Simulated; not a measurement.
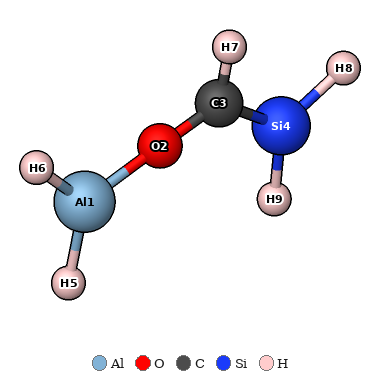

The system is CH₅AlOSi (SMILES [AlH2][O]C=[SiH2]) with the probe Li+; the picture shows it without the atoms that are moved over the map. The probe is moved over the plane through the molecule's long axis and the normal of its main plane. The first coordinate is: x of the probe's Li atom; the second: z of the probe's Li atom. Nothing is relaxed (molecule and probe rigid). Grid: 13 × 7 points. At 25 points there is no value (left out of the scan, as a rule where atoms come close). Points are written as (first, second). Energies are in kJ/mol, from the lowest grid point. Energies and slopes of some neighbouring points disagree (a jump in structure or state, or too coarse a mesh). Theory: RKS PBE-D4/def2-SVP.

Range: x of the probe's Li atom from −6 to 6 Å; z of the probe's Li atom from −3 to 3 Å.

### What will the energy surface look like?

The lowest grid point is at (0 Å, −2 Å) [nearest 1 O at 2.09 Å]. The highest grid point, (−2 Å, 2 Å) [nearest 1 Al at 2.04 Å], lies 184 kJ/mol above the lowest.

```tsv
z of the probe's Li atom ↓, x of the probe's Li atom →	−6	−5	−4	−3	−2	−1	0	1	2	3	4	5	6
3	110	102	94	98	103	83	47	18	14	25	52	81	102
2	99	79	79	142	184	77	0	32	88	49	36	61	93
1	87	59	152	–	–	–	–	–	–	–	–	56	85
0	80	50	–	–	–	–	–	–	–	–	–	68	81
−1	86	59	153	–	–	–	–	–	–	–	–	56	85
−2	99	79	78	142	183	77	0	32	88	49	36	61	93
−3	110	101	94	98	103	83	48	18	15	26	52	82	102
```

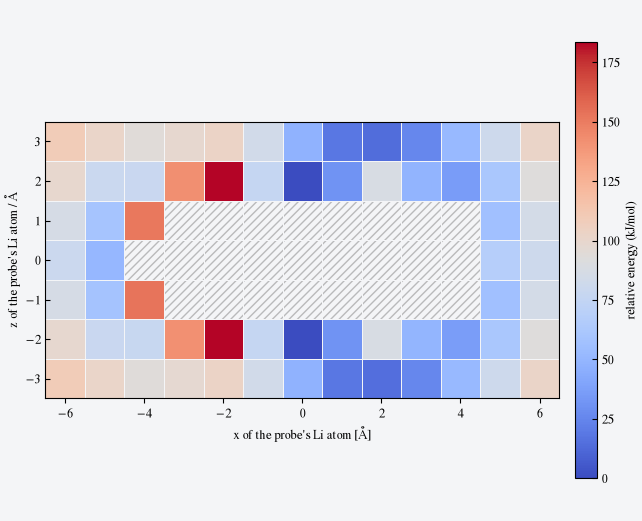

Drawn: one coloured cell a grid point, hatched blanks where no value was computed.

The whole map (66 points run) took 7.5 min on 1 thread of AMD EPYC 7R43 64-Core Processor (Zen 3) (shared host).
